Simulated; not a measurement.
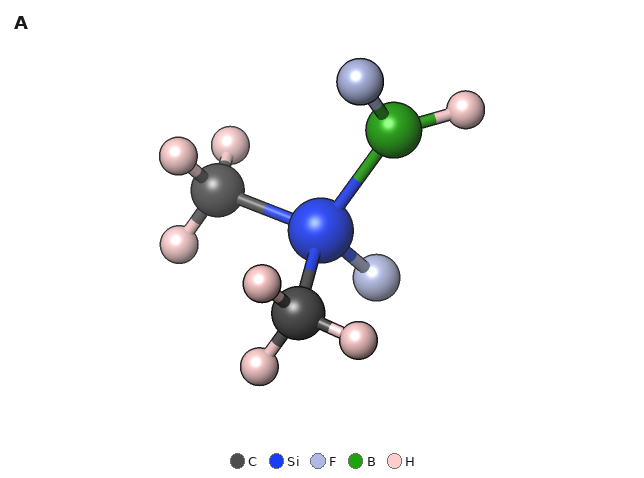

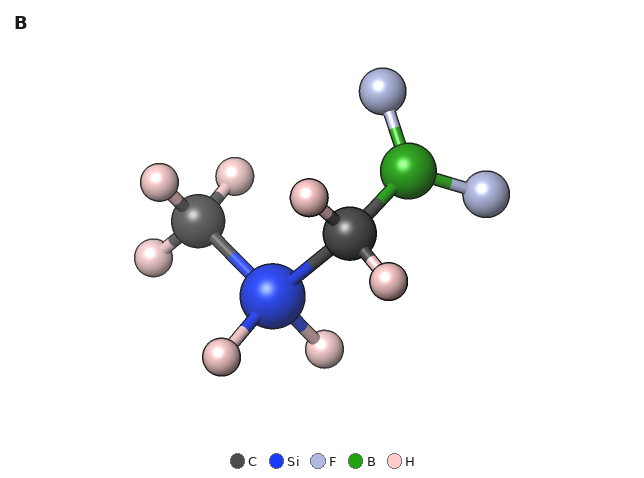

2 stationary structures of one formula. Geometries: PBE0-D4/def2-TZVP. Electronic energies: CCSD(T)/CBS (MP2 limit from def2-TZVPP and def2-QZVPP plus CCSD(T) − MP2), without zero-point energy. No frequency run is at hand to confirm each as a minimum. Each is one conformer, not always the lowest.

### Are they conformers, stereoisomers or constitutional isomers?

They are constitutional isomers of C2H7BF2Si: A `C[Si](C)(F)BF`, B `C[SiH2]CB(F)F`.

### Which structure is the most stable?

B is lowest; A lies 0.749 eV above it.

Give E(B) − E(A) in eV at these levels too: B3LYP-D4/def2-TZVPP; RHF-MP2 (frozen core)/def2-QZVPP; r2SCAN-D4/def2-TZVPP; RHF-CCSD(T) (frozen core)/def2-TZVPP; B2PLYP (frozen core)/def2-TZVPP; ωB97M-V/def2-TZVPP; CCSD(T)/CBS (MP2 limit from def2-TZVPP and def2-QZVPP plus CCSD(T) − MP2); ωB97X-V/def2-TZVPP.

```json
{"level": "B3LYP-D4/def2-TZVPP", "E(B) − E(A) (eV)": "−0.754"}
{"level": "RHF-MP2 (frozen core)/def2-QZVPP", "E(B) − E(A) (eV)": "−0.801"}
{"level": "r2SCAN-D4/def2-TZVPP", "E(B) − E(A) (eV)": "−0.821"}
{"level": "RHF-CCSD(T) (frozen core)/def2-TZVPP", "E(B) − E(A) (eV)": "−0.808"}
{"level": "B2PLYP (frozen core)/def2-TZVPP", "E(B) − E(A) (eV)": "−0.773"}
{"level": "ωB97M-V/def2-TZVPP", "E(B) − E(A) (eV)": "−0.821"}
{"level": "CCSD(T)/CBS (MP2 limit from def2-TZVPP and def2-QZVPP plus CCSD(T) − MP2)", "E(B) − E(A) (eV)": "−0.749"}
{"level": "ωB97X-V/def2-TZVPP", "E(B) − E(A) (eV)": "−0.757"}
```

Time and hardware: 14 of the runs behind this (inputs of 13 atoms) took 2.2 s to 4.9 min of wall time each (median 4 s), on one NVIDIA H100 GPU, with 2 threads of AMD EPYC 7R13. Among them: B3LYP-D4/def2-TZVPP single point (2 runs), 2.8 to 3.2 s each; CCSD(T)/def2-TZVPP single point (2 runs), 7.5 s to 4.9 min each. Each time covers all that its run computed. The hosts and some GPUs were shared with other jobs. The program was a development build.
